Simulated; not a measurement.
**What other settings do to the phonons of V2NO2 monolayer**

Which inputs matter for the phonons of V2NO2 monolayer, and which break the run?

Method: DFT PBEsol, scalar-relativistic, plane waves, PAW; PAW set soft_1.

## 1. Set-up

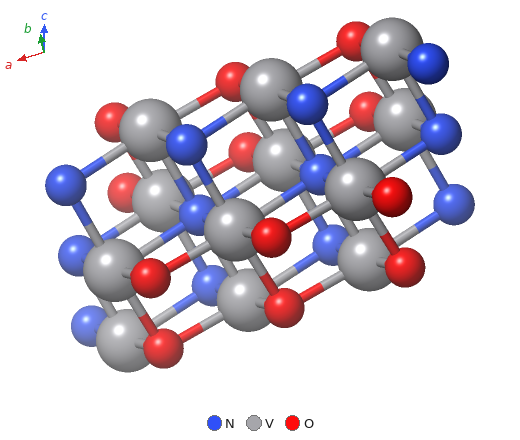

Start, viewed from a free direction; nitrogen blue, vanadium grey, oxygen red. 3×2×1 cells are drawn. Some periodic images of atoms are drawn too.

The cell holds 5 atoms: 1 N, 2 V and 2 O. Its edges and angles: a = 2.871 Å, b = 2.871 Å, c = 32.600 Å, α = 90.0°, β = 90.0°, γ = 120.0°. Vacuum lies along c.

## 2. Linear response at the zone centre

The cell comes from relaxations at this level that are not shown. The zone centre comes first: it holds the modes that light can see, as far as symmetry allows. No field response is asked, since the mesh shows no gap.

Contents of input.yaml:

```yaml
crystal:
  lattice:
    - [2.8714334083, 0.0, 0.0]
    - [-1.4357167041, 2.4867342769, 0.0]
    - [0.0, 0.0, 32.6]
  atoms:
    - { symbol: "N", position: [0.0, 0.0, 0.3067484663] }
    - { symbol: V, position: [0.3333333333, 0.6666666667, 0.3417799602] }
    - { symbol: V, position: [0.6666666667, 0.3333333333, 0.2717169724] }
    - { symbol: O, position: [0.6666666667, 0.3333333333, 0.3723333869] }
    - { symbol: O, position: [0.3333333333, 0.6666666667, 0.2411635456] }
  periodic: [true, true, false]
kpoints:
  mp_grid: { grid: [18, 18, 1] }
hamiltonian:
  xc: pbesol
  pseudopotentials: { kind: paw, paw: { folder: soft_1 }, xc_functional: pbe }
scf:
  occupations: { method: methfessel_paxton, width: 0.2 }
output:
  eigenvalues: true
phonons:
  method: dfpt
```

Started as:

```
$ dft run input.yaml --threads 8 --pin off --max-ram 16384MiB --backend cpu --events-out ev --progress --plain --runs-dir out
```

Numbers of over 12 decimals in the logs are rounded to 6 here.

Log:

```text
Warning: crystal.symmetry: narrowed to the stabiliser of the run's FFT grids — unitary ops 12 → 6. A phonons.method: dfpt run fills in the rows of the dynamical matrix that it does not solve by its symmetry operations, which is exact only for operations that map its FFT grids onto themselves: filled in by any other, the frequencies could depend on the order in which like atoms are typed, or, by more than the grids' own error, on where the crystal sits among the grids' points. Excluded: 6 operations. The run can therefore solve more perturbations, solve them on more k-points, or both, and cost more. [rest of the remark cut]
Engine: dft, aarch64-unknown-linux-gnu
Pseudopotentials: kind: paw
Pseudopotential: N, paw, valence charge 5, recommended cutoff 420 eV (normal), soft_1/N.paw
Pseudopotential: V, paw, valence charge 13, recommended cutoff 420 eV (normal), soft_1/V.paw
Pseudopotential: O, paw, valence charge 6, recommended cutoff 420 eV (normal), soft_1/O.paw
Functional definition: PBEsol
  exchange = pbesol_x
  correlation = pbesol_c
Crystal: 5 atoms, lattice volume = 232.780 Å³
Basis set: ecut = 420 eV, 4573 PW (Γ), exchange–correlation on 40×40×450 points (8 copies of the dense FFT grid, shifted against one another)
Bands: 27, of which v1, the nominal top of the filled ones, is band 22 counted from 1 (21 counted from 0)
Symmetry: 12 space group operations
k-points: 91 of 324 (irreducible under 2 space group operations, time reversal used)
Non-local potential: N, projectors of the file, l = 0: 2, l = 1: 2, l = 2: 1
Non-local potential: V, projectors of the file, l = 0: 3, l = 1: 2, l = 2: 3, l = 3: 1
Non-local potential: O, projectors of the file, l = 0: 2, l = 1: 2, l = 2: 1
PAW form: soft (Blöchl's): semilocal exchange-correlation on the pseudo side does not see the compensation charge
PAW frozen core: N, regenerated for the run's functional, and the local potential with it (the file was generated under x = pbe(κ = 0.804, μ = 0.219515), c = pbe(β = 0.066725))
PAW frozen core: V, regenerated for the run's functional, and the local potential with it (the file was generated under x = pbe(κ = 0.804, μ = 0.219515), c = pbe(β = 0.066725))
PAW frozen core: O, regenerated for the run's functional, and the local potential with it (the file was generated under x = pbe(κ = 0.804, μ = 0.219515), c = pbe(β = 0.066725))
PAW one-centre angular grid: N, 110 points (default); XC on 64 Gauss nodes
PAW one-centre angular grid: V, 590 points (default); XC on 64 Gauss nodes
PAW one-centre angular grid: O, 110 points (default); XC on 64 Gauss nodes
Initial density: superposition of atomic densities (neutral atoms: chi_scale 0, normalization atom)
Initial wavefunctions: pseudopotential atomic-orbital guess
Functional: x = pbesol(κ = 0.804, μ = 0.123457), c = pbesol(β = 0.046)
SCF iter   1: F=—  HF=-7280.113190 eV  |F-HF|=—  |Δ(HF+E_count)|=         —  Δρ=9.84e-2  dr2=2.41e1  ethr=3.10e-3  ⟨swp⟩=12.2  Hψ=18090  notcnv=0
preconditioner: auto → LDOS  [metal: Δε(μ)=0.041 eV  Ē_g=10.950 eV  σ=0.200 eV  W_gap=0.17  n_scr=20 (ndim 8)  ℏωp=12.6 eV  f_vac=0.769  D(μ)=1.69/eV (n_scr^D=10)  β→1.0]
SCF iter   2: F=—  HF=-7281.037097 eV  |F-HF|=—  |Δ(HF+E_count)|=   9.24e-1  S|Δr|=    0.00e0  Δρ=1.70e-1  dr2=7.13e1  ethr=3.10e-3  ⟨swp⟩=5.1  Hψ=8929  notcnv=0  defer=13  recentre
SCF iter   3: F=—  HF=-7275.420593 eV  |F-HF|=—  |Δ(HF+E_count)|=    5.62e0  S|Δr|=    0.00e0  Δρ=3.60e-2  dr2=3.46e0  ethr=3.10e-3  ⟨swp⟩=5.0  Hψ=8926  notcnv=0
SCF iter   4: F=—  HF=-7274.770596 eV  |F-HF|=—  |Δ(HF+E_count)|=   6.50e-1  S|Δr|=    0.00e0  Δρ=5.58e-3  dr2=7.44e-2  ethr=3.10e-3  ⟨swp⟩=3.7  Hψ=6142  notcnv=0
SCF iter   5: F=—  HF=-7274.756766 eV  |F-HF|=—  |Δ(HF+E_count)|=   1.38e-2  S|Δr|=    0.00e0  Δρ=1.65e-3  dr2=7.55e-3  ethr=1.73e-4  ⟨swp⟩=3.5  Hψ=5680  notcnv=0
SCF iter   6: F=—  HF=-7274.756038 eV  |F-HF|=—  |Δ(HF+E_count)|=   7.28e-4  S|Δr|=    0.00e0  Δρ=3.75e-4  dr2=3.48e-4  ethr=1.76e-5  ⟨swp⟩=3.3  Hψ=4475  notcnv=0
SCF iter   7: F=—  HF=-7274.756043 eV  |F-HF|=—  |Δ(HF+E_count)|=   4.55e-6  S|Δr|=    0.00e0  Δρ=1.43e-4  dr2=6.16e-5  ethr=8.09e-7  ⟨swp⟩=3.6  Hψ=5955  notcnv=0
SCF iter   8: F=—  HF=-7274.756043 eV  |F-HF|=—  |Δ(HF+E_count)|=   2.68e-8  S|Δr|=    0.00e0  Δρ=6.31e-5  dr2=1.18e-5  ethr=1.43e-7  ⟨swp⟩=2.1  Hψ=3522  notcnv=0
SCF iter   9: F=—  HF=-7274.756041 eV  |F-HF|=—  |Δ(HF+E_count)|=   1.30e-6  S|Δr|=    0.00e0  Δρ=1.63e-5  dr2=9.92e-7  ethr=2.75e-8  ⟨swp⟩=3.1  Hψ=4921  notcnv=0
SCF iter  10: F=—  HF=-7274.756040 eV  |F-HF|=—  |Δ(HF+E_count)|=   1.38e-6  S|Δr|=    0.00e0  Δρ=2.30e-6  dr2=1.32e-8  ethr=2.31e-9  ⟨swp⟩=3.0  Hψ=4887  notcnv=0
SCF iter  11: F=—  HF=-7274.756040 eV  |F-HF|=—  |Δ(HF+E_count)|=   2.01e-8  S|Δr|=    0.00e0  Δρ=6.04e-7  dr2=5.58e-10  ethr=3.07e-11  ⟨swp⟩=4.2  Hψ=6740  notcnv=0
SCF iter  12: F=—  HF=-7274.756040 eV  |F-HF|=—  |Δ(HF+E_count)|=  6.00e-11  S|Δr|=    0.00e0  Δρ=1.17e-7  dr2=2.50e-11  ethr=1.30e-12  ⟨swp⟩=3.8  Hψ=6037  notcnv=0
SCF iter  13: F=-7274.756040 eV  HF=-7274.756040 eV  |F-HF|=1.46e-11  |Δ(HF+E_count)|=  3.73e-10  S|Δr|=    0.00e0  Δρ=2.67e-8  dr2=1.40e-12  ethr=1.00e-12  ⟨swp⟩=14.8  Hψ=20522  notcnv=0
SCF 1 converged in 13 iterations: F = -7274.756040 eV  dr2 = 1.40e-12
  greatest PAW one-centre occupation: 1.000 electrons in one spin orbital (limit 2), on the V atom at site 2 (counted from 0), in its partial waves of l = 0
DFPT response loops at Γ: preconditioner auto → none (partly filled bands, converged f_vac=0.783); β = 0.50; Broyden in place of MSR1
SCF converged after 13 iterations
Stability not checked: this state was not tested for a lower state beside it, because cold or Methfessel-Paxton smearing, or corrected tetrahedra, fill the levels in a way that the test cannot read (fill_not_monotonic; see scf.lower_state_search)
Free energy (F): -7274.756040 eV
Harris-Foulkes:  -7274.756040 eV  (|F-HF|=1.46e-11)
Internal energy: -7274.754212 eV  (E = F + TS)
E sigma→0 (E₀):  -7274.755583 eV
Entropy (-TS):   -0.001828 eV (-0.366 meV/atom)
Fermi energy:    -6.314225 eV
Step filling:    the computed levels leave a gap of 0.0132 eV = 0.1 smearing widths at the electron count; against every level under it full and every level over it empty, smearing changes F+E_penalty+E_count by -2.271 meV and its σ→0 estimate by -1.814 meV
--- Per-component energies (eV) ---
  E_band       = -1212.995678
  E_kinetic    = 1058.423801
  E_local      = -153251.269998  (includes V_loc(G=0)·N_el)
  E_nonlocal   = 301.390458
  E_hartree    = 75876.571195
  E_xc         = -430.397605
  E_vxc        = -548.838556  (∫ρ·V_xc dr)
  E_paw        = -2632.006904  (= ΣΔE_a)
  E_vpaw       = -525.848452  (= ΣTr[D̂ρ^β])
  E_aug_tail   = 0.004715  (compensation charges beyond the density's cutoff)
  E_ewald      = 71802.132092
  E_core_change = 0.398033  (= ΣΔE_core)
  E_smearing   = -0.001828  (= −TS)
  E_closure    = 0.000000  (closes the sum)
  Σ components = -7274.756040   (vs F -7274.756040, Δ=0.00e0)
--- Band table (eV; the first three rows and the last of 91) ---
  k-point 0: bands = [... 18 lower, -8.7923, -8.7923, -7.4746, -7.4746, -6.4011, -6.2177, -6.2177, -4.8798, ... 1 higher]
  k-point 1: bands = [... 18 lower, -9.0149, -8.9882, -7.3387, -7.2757, -6.5091, -6.2069, -6.0630, -4.8958, ... 1 higher]
  k-point 2: bands = [... 18 lower, -9.3667, -8.8466, -7.2583, -6.9163, -6.4681, -6.1362, -5.8623, -4.9353, ... 1 higher]
  k-point 90: bands = [... 18 lower, -10.5030, -10.0230, -6.9395, -6.2686, -5.8332, -5.3571, -5.2248, -5.1765, ... 1 higher]
--- Phonons (Γ-DFPT): 10 representative perturbations + reference, on 91 of 324 k-points (Σ response iterations 61) ---
  ASR residual: 3.999e-5 → 0.000e0 eV/Å²; symmetrization residual: 9.273e-6 eV/Å²
  The last average, over the group as it would stand without the narrowing to the FFT grids, took up to 1.031e-6 eV/Å² of the zone centre's force constants
  ASR residual per site (eV/Å²): 3.06e-6 3.99e-5 4.00e-5 3.91e-5 3.94e-5
  Γ frequencies (cm⁻¹): 0.00 0.00 0.00 128.12 128.12 267.74 348.21 348.21 393.24 393.24 551.92 586.05 603.54 603.54 656.43
  non-analytic LO–TO correction: not included (Born effective charges unavailable; polar crystals: no LO–TO splitting at Γ)
```

Wall time 2.1 min (8 threads of Arm Neoverse V2, shared host); peak memory 2.2 GiB; 15 min of CPU time.

The column dr2 measures how far the density is from self-consistency, as an energy; F and HF (Harris–Foulkes) agree once it is small.

This run has no spin polarisation, although V can carry a moment.

This step gave:

```
gap on the k-mesh                                       : 0 eV
sum-rule residual before enforcement                    : 4.00e-5 eV/Å²
point group                                             : -3m
area per atom                                           : 1.428 Å²
highest optical mode at the zone centre (no LO-TO term) : 656.4 cm⁻¹
lowest optical zone-centre mode                         : 128.1 cm⁻¹
```

Patterns of degenerate modes are one choice out of their space. Modes at Γ, with each element's share of the kinetic energy:

```tsv
mode	frequency (cm⁻¹)	symmetry	N %	V %	O %
1	0.0	acoustic	9	69	22
2	0.0	acoustic	9	69	22
3	0.0	acoustic	9	69	22
4	128.1	Eg	0	87	13
5	128.1	Eg	0	87	13
6	267.7	A1g	0	83	17
7	348.2	Eu	0	24	76
8	348.2	Eu	0	24	76
9	393.2	Eg	0	13	87
10	393.2	Eg	0	13	87
11	551.9	A1g	0	17	83
12	586.0	A2u	1	21	78
13	603.5	Eu	91	8	2
14	603.5	Eu	91	8	2
15	656.4	A2u	90	10	0
```

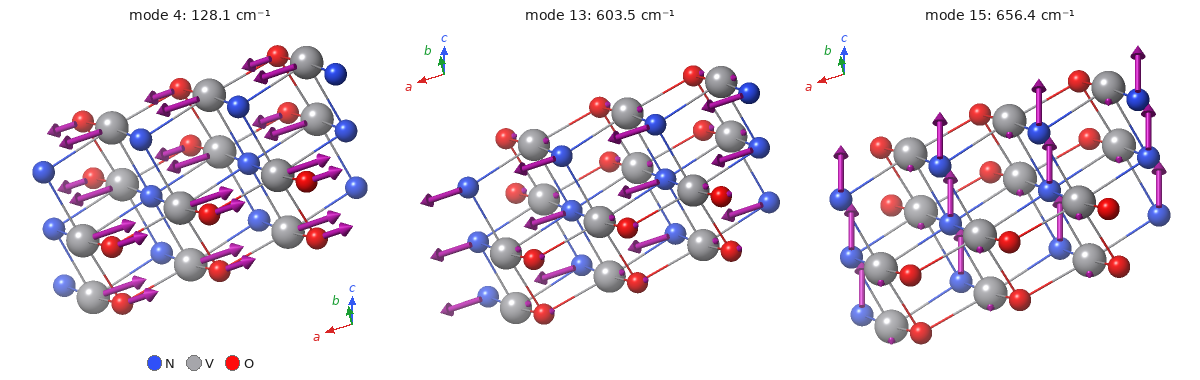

Displacement patterns of modes 4, 13 and 15 at Γ; arrows are exaggerated. 3×2×1 cells are drawn. Some periodic images of atoms are drawn too.

Before it was imposed, the acoustic sum rule was missed by 4.0e-5 eV/Å². Small misses are needed for a sound result but don't prove that mesh and cutoff are converged. The lowest optical mode is real, 128 cm⁻¹.

## 3. Response at finite wavevector

Stability and thermal properties need the whole zone. Linear response on a 4×4×1 q mesh gives force constants as far as a supercell of that size would.

Changes to input.yaml since step 2:

```diff
@@ -13,3 +13,3 @@
 kpoints:
-  mp_grid: { grid: [18, 18, 1] }
+  mp_grid: { grid: [20, 20, 1] }
 hamiltonian:
@@ -23 +23,10 @@
   method: dfpt
+  qmesh: [4, 4, 1]
+  temperatures: { t_max: 1000, t_step: 50 }
+  qpath:
+    path:
+      - [0.0, 0.0, 0.0]
+      - [0.5, 0.0, 0.0]
+      - [0.33333333, 0.33333333, 0.0]
+      - [0.0, 0.0, 0.0]
+    npoints: 10
```

Log:

```text
[...]
Crystal: 5 atoms, lattice volume = 232.780 Å³
Basis set: ecut = 420 eV, 4573 PW (Γ), exchange–correlation on 40×40×450 points (8 copies of the dense FFT grid, shifted against one another)
Bands: 27, of which v1, the nominal top of the filled ones, is band 22 counted from 1 (21 counted from 0)
Symmetry: 12 space group operations
k-points: 44 of 400 (irreducible under 6 space group operations, time reversal used)
[...]
SCF iter   1: F=—  HF=-7280.112599 eV  |F-HF|=—  |Δ(HF+E_count)|=         —  Δρ=9.83e-2  dr2=2.41e1  ethr=3.10e-3  ⟨swp⟩=12.0  Hψ=8684  notcnv=0
[...]
SCF iter  13: F=-7274.756050 eV  HF=-7274.756050 eV  |F-HF|=2.61e-10  |Δ(HF+E_count)|=  1.29e-10  S|Δr|=    0.00e0  Δρ=2.42e-8  dr2=8.83e-13  ethr=1.00e-12  ⟨swp⟩=14.8  Hψ=9965  notcnv=0
SCF 1 converged in 13 iterations: F = -7274.756050 eV  dr2 = 8.83e-13
[...]
phonons: the bands overlap, so this run is a metal and interpolates without the dipole-dipole term. If the crystal is really an insulator or semiconductor, its LO-TO splitting is missing
NSCF: frozen V_eff on 44 k-points
WARN: eigensolver did not converge (k=1): 1 band(s) unlocked after 2 eigensolves, warm-restarted (20 sweeps on the last) at ethr=1.29e-12 eV (storage-precision floor; scheduled 1.00e-12 eV) (lowest unlocked band 26, counted from 0; max residual 4.97e-4 eV among the unlocked bands, 4.97e-4 eV over every band; other slots of this pass that fall short are told together in one closing line; warning suppressed until the next SCF loop or pass starts)
WARN: eigensolver did not converge in 4 slots of this pass, the one above among them; of largest residual over every band (k=3): 1 band(s) unlocked (lowest unlocked band 26, counted from 0; max residual 1.29e-3 eV among the unlocked bands, 1.29e-3 eV over every band); of lowest unlocked band (k=1): band 26
[...]
DFPT response loops at q = (0, 0, 0) (fractional): preconditioner auto → none (partly filled bands, converged f_vac=0.783); β = 0.50; Broyden in place of MSR1
[...]
SCF converged after 13 iterations
[...]
Free energy (F): -7274.756050 eV
[...]
Internal energy: -7274.754559 eV  (E = F + TS)
E sigma→0 (E₀):  -7274.755677 eV
Entropy (-TS):   -0.001491 eV (-0.298 meV/atom)
Fermi energy:    -6.314303 eV
[...]
--- Band table (eV; the first three rows and the last of 44) ---
  k-point 0: bands = [... 18 lower, -8.7923, -8.7923, -7.4746, -7.4746, -6.4011, -6.2177, -6.2177, -4.8799, ... 1 higher]
  k-point 1: bands = [... 18 lower, -9.0218, -8.9554, -7.3572, -7.3088, -6.4991, -6.2095, -6.0838, -4.8929, ... 1 higher]
  k-point 2: bands = [... 18 lower, -9.2884, -8.8722, -7.2563, -6.9857, -6.4986, -6.1597, -5.9005, -4.9265, ... 1 higher]
  k-point 43: bands = [... 18 lower, -10.4875, -10.2946, -6.5555, -6.2921, -6.2724, -5.2147, -5.1870, -5.0598, ... 1 higher]
--- Phonons (Γ-DFPT): 10 representative perturbations + reference (Σ response iterations 48) ---
  ASR residual: 3.198e-5 → 0.000e0 eV/Å²; symmetrization residual: 6.414e-6 eV/Å²
[...]
ASR residual per site (eV/Å²): 3.20e-5 3.13e-5 2.98e-5 1.24e-5 1.37e-5
[...]
--- Phonons (arbitrary-q DFPT): 4 irreducible q on the 4×4×1 mesh ---
  q = [0.0000, 0.0000, 0.0000] (star 1, of the zone-centre solve; hermiticity 6.01e-7, symmetrization 7.93e-11, taken by the last average 7.05e-8): -0.00 -0.00 0.00 129.43 129.43 267.87 348.39 348.39 394.73 394.73 551.97 586.07 603.83 603.83 656.40
  q = [0.0000, 0.2500, 0.0000] (star 6, 15 solved perturbations on 210 of 400 k-point pairs; hermiticity 3.52e-7, symmetrization 7.75e-9, taken by the last average 2.23e-7): 38.87 58.05 125.14 128.20 185.98 236.34 351.54 364.99 393.68 429.34 540.03 551.22 588.87 599.45 643.27
[...]
q = [0.2500, 0.2500, 0.0000] (star 6, 10 solved perturbations in 3050 linear systems a pass and spin channel, the states on 400 of 400 k-point pairs; hermiticity 4.09e-7, symmetrization 6.09e-11, taken by the last average 6.23e-7): -204.80 -155.96 -87.17 114.32 152.64 203.28 366.01 421.35 444.45 451.25 512.50 535.84 599.80 619.76 626.36
  sum rule: each row above includes the acoustic sum rule's correction from the zone centre's row sums; it moved no ω² by more than (0.79 cm⁻¹)²
  mesh force constants: q→R imaginary residual 4.34e-18; ASR residual 3.198e-5 → 0.000e0 eV/Å²; symmetrization residual 7.105e-15 eV/Å²
  interpolated dispersion: 31 rows × 15 modes
  density of states and harmonic sums: on the 28×28×1 q-mesh, interpolated from the force constants of a 4×4×1 supercell (no non-analytic term)
  largest difference from the sums on the solved wave vectors: F 1.71e-2 eV, S 2.91e-5 and C_V 1.17e-5 eV/K
  zero-point energy: 0.312811 eV/cell   skipped modes (ω ≤ 0): 176, of them read as no rigid motion or as one in doubt: 173 (2.196e0 modes/cell left out, lowest -204.80 cm⁻¹)   left out of the sums: 1.47e-1 of the cell's modes: C_V's classical limit lies that fraction below 3 k_B per atom; for a crystal, a wire or a layer, F and S can be off by more, and a phonons.interpolated_qmesh denser along its periods is the remedy for the sampling
```

It took 16 min on 8 threads; peak memory 5.2 GiB.

Numbers from this step:

* sum-rule residual before enforcement: 3.20e-5 eV/Å²
* lowest frequency on the path: -203.4 cm⁻¹
* highest frequency on the path or at a solved wavevector: 657.4 cm⁻¹
* lowest optical zone-centre mode: 129.4 cm⁻¹
* lowest mode on the q mesh (acoustic modes at Γ apart): -204.8 cm⁻¹

Frequencies (cm⁻¹) solved at each irreducible wavevector; negative means imaginary. Frequencies by wavevector, by row:

```tsv
q in reciprocal lattice units	star	mode 1	mode 2	mode 3	mode 4	mode 13	mode 14	mode 15
0 0 0	1	0	0	0	129.4	603.8	603.8	656.4
0 0.25 0	6	38.9	58	125.1	128.2	588.9	599.5	643.3
0 -0.5 0	3	-203.4	-178.6	-108.4	-103.1	590.9	620.9	657.4
0.25 0.25 0	6	-204.8	-156	-87.2	114.3	599.8	619.8	626.4
```

Symmetry leaves 4 wavevectors to solve. The lowest mode among them, the acoustic zeros apart, lies at q = (0.25, 0.25, 0) and is imaginary, 204.8i cm⁻¹, so the energy falls along it.

## 4. Test: fixed occupations

The change under test: fixed occupations. Fixed occupations suit insulators. Against the base run the input also has a 2×2×1 q mesh, a 18×18×1 k mesh and a cap on SCF iterations.

This step: DFT PBEsol, scalar-relativistic, plane waves, PAW.

Changes to input.yaml since step 3:

```diff
@@ -13,3 +13,3 @@
 kpoints:
-  mp_grid: { grid: [20, 20, 1] }
+  mp_grid: { grid: [18, 18, 1] }
 hamiltonian:
@@ -18,3 +18,4 @@
 scf:
-  occupations: { method: methfessel_paxton, width: 0.2 }
+  occupations: { method: fixed }
+  max_iter: 70
 output:
@@ -23,3 +24,3 @@
   method: dfpt
-  qmesh: [4, 4, 1]
+  qmesh: [2, 2, 1]
   temperatures: { t_max: 1000, t_step: 50 }
```

Log:

```text
Error: inconsistent input (scf.occupations.method, magnetization): a σ = 0 step fill (method: fixed, or a smearing width below the step floor) cannot realise an odd electron count (43) without a locked total moment — the per-k integer fill puts the same N_el/2 bands in each spin channel; set magnetization.spin_polarized: true with magnetization.spin_locking.lock_magnetization: hard and an odd magnetization.initial_magnetization (the unpaired electron then fills one channel), or use a smearing method with a finite width, such as fermi_dirac
```

Elapsed: 0.08 s, on 8 threads; peak memory 0.069 GiB.

The input was rejected at the start.

The program's message: “Error: inconsistent input (scf.occupations.method, magnetization): a σ = 0 step fill (method: fixed, or a smearing width below the step floor) cannot realise an odd electron count (43) without a locke …”

The fault put into the input: fixed occupations on a metal.

[end of part 1 of 2]

[Logs are printed without paths, hosts, clocks, repeated set-up lines and the standing remarks that a program may print on its own settings, such as how far it seeks lower states.]

[Hosts, paths, dates, database ids (printed as entryN), source tags and the programs' standing remarks are cut or masked in the printed files.]
